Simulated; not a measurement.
# N2O: frequency calculation

The run: frequency calculation of N2O, SMILES N#[N+][O-]. Method and program: MP2/6-31G*, RHF.

The geometry was optimised with MP2/6-31G*. Figures and captions count atoms from 1; the log counts them from 0 in places.

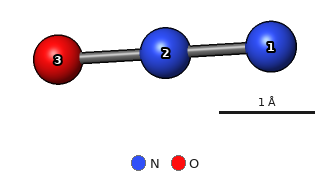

**Figure 1.** The input geometry (ball-and-stick view, seen at a tilt; atoms are numbered from 1 in the order of the input). Bond lengths as drawn: N–N 1.17 Å and N–O 1.19 Å.

## Input file
```yaml
crystal:
  periodic: [false, false, false]
  atoms:
    - {symbol: N, position_ang: [-0.530807, 1.038719, -0.174191]}
    - {symbol: N, position_ang: [-0.003152, 0.006172, -0.001037]}
    - {symbol: O, position_ang: [0.533959, -1.044891, 0.175227]}
basis:
  gaussian: {orbitals: "6-31G*"}
phonons: {temperatures: {t_min: 298.15, t_max: 298.15, t_step: 1}}
correlation: {method: mp2}
```

Hardware: 1 thread of Intel Xeon @ 2.50GHz (Skylake/Cascade Lake), 192 GiB of memory available, shared host.

Launched with:
```bash
dft run in.yaml --threads 1 --pin off --max-ram 3480MiB --events-out events.jsonl --progress --plain --runs-dir runs
```

## Output
```
Functional definition: HF
  name "HF"
  exchange = exact_x
  correlation = 0
these checks for a lower state are left out or cut short: cluster_reference
446 factors; integrals over basis functions are off by at most 2.6e-4 eV
mean field evaluation 1: about -4995.6706 eV, gradient 3.4e1 eV
mean field evaluation 2: about -4995.6710 eV, gradient 3.4e1 eV
mean field evaluation 4: about -4997.6738 eV, gradient 3.3e0 eV
mean field evaluation 8: about -4997.7117 eV, gradient 5.7e-2 eV
mean field -4997.71164930 eV, -183.6625155411 hartree, gradient 1.8e-6 eV, S^2 0.000000; 0 other end points of the search recorded, 0 dependent functions left out; unrestricted orbitals would lower it
3 core orbitals not correlated: weight in the atoms' cores, before any rotation towards them, 1.000 or more for the frozen orbitals, at most 0.000 for the correlated occupied ones
reference -4997.71164930 eV, -183.6625155411 hartree; 8, 8 occupied and 34, 34 virtual orbitals, 446 factors
second order -14.73827382 eV of doubles, -0.00000000 eV of singles
the calculation of the forces begins
mean field evaluation 16: about -4997.7116 eV, gradient 1.8e-6 eV
these checks for a lower state are left out or cut short: starts, cluster_reference, orbital_swaps, neighbouring_geometries, increment
446 factors; integrals over basis functions are off by at most 2.6e-4 eV
mean field -4997.71161198 eV, -183.6625141696 hartree, gradient 2.4e-6 eV, S^2 0.000000; 0 other end points of the search recorded, 0 dependent functions left out; unrestricted orbitals would lower it
[... from here on the field's lines of each further geometry are left out, up to the last ...]
3 core orbitals not correlated: weight in the atoms' cores, before any rotation towards them, 1.000 or more for the frozen orbitals, at most 0.000 for the correlated occupied ones
reference -4997.71693748 eV, -183.6627098780 hartree; 8, 8 occupied and 34, 34 virtual orbitals, 446 factors
second order -14.73269064 eV of doubles, -0.00000000 eV of singles
the calculation of the forces begins
these checks for a lower state are left out or cut short: starts, cluster_reference, orbital_swaps, neighbouring_geometries, increment
446 factors; integrals over basis functions are off by at most 2.6e-4 eV
mean field evaluation 192: about -4997.7060 eV, gradient 2.4e-6 eV
mean field -4997.70595637 eV, -183.6623063298 hartree, gradient 2.4e-6 eV, S^2 0.000000; 0 other end points of the search recorded, 0 dependent functions left out; unrestricted orbitals would lower it
3 core orbitals not correlated: weight in the atoms' cores, before any rotation towards them, 1.000 or more for the frozen orbitals, at most 0.000 for the correlated occupied ones
reference -4997.70595637 eV, -183.6623063298 hartree; 8, 8 occupied and 34, 34 virtual orbitals, 446 factors
second order -14.74367519 eV of doubles, -0.00000000 eV of singles
the calculation of the forces begins
Total energy: -5012.44992312 eV, -184.2041371140 hartree
Atom 0 at    -0.530807     1.038719    -0.174191 Å, force     0.000003    -0.000006     0.000001 eV/Å
Atom 1 at    -0.003152     0.006172    -0.001037 Å, force    -0.000015     0.000029    -0.000005 eV/Å
Atom 2 at     0.533959    -1.044891     0.175227 Å, force     0.000012    -0.000023     0.000004 eV/Å
Dipole moment:     0.018737    -0.036666     0.006149 e Å
Vibrations: 574.77 574.77 1288.34 2246.83 cm⁻¹, zero-point energy 0.290415 eV
Checks for a lower state left out: cluster_reference
```

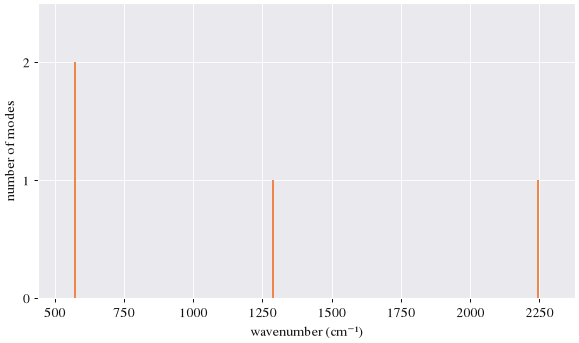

**Figure 2.** Harmonic vibrational wavenumbers from the force constants; neighbouring modes closer than 8 cm⁻¹ are counted in one stick. 4 modes from 575 to 2247 cm⁻¹, none imaginary.

## Summary

| quantity | value |
| --- | --- |
| outcome | converged |
| total energy | −184.204137 hartree |
| SCF energy | −183.662516 hartree |
| MP2 energy | −184.204137 hartree |
| correlation energy | −0.541622 hartree |
| basis functions | 45 |
| largest force | 0.000 eV/Å |
| SCF solution under orbital rotations | stable within restricted orbitals |
| zero-point energy | 0.010673 hartree |
| wavenumbers, lowest and highest | 575 and 2247 cm⁻¹ |
| wall time | 12 s |
| peak memory | 0.1 GiB |
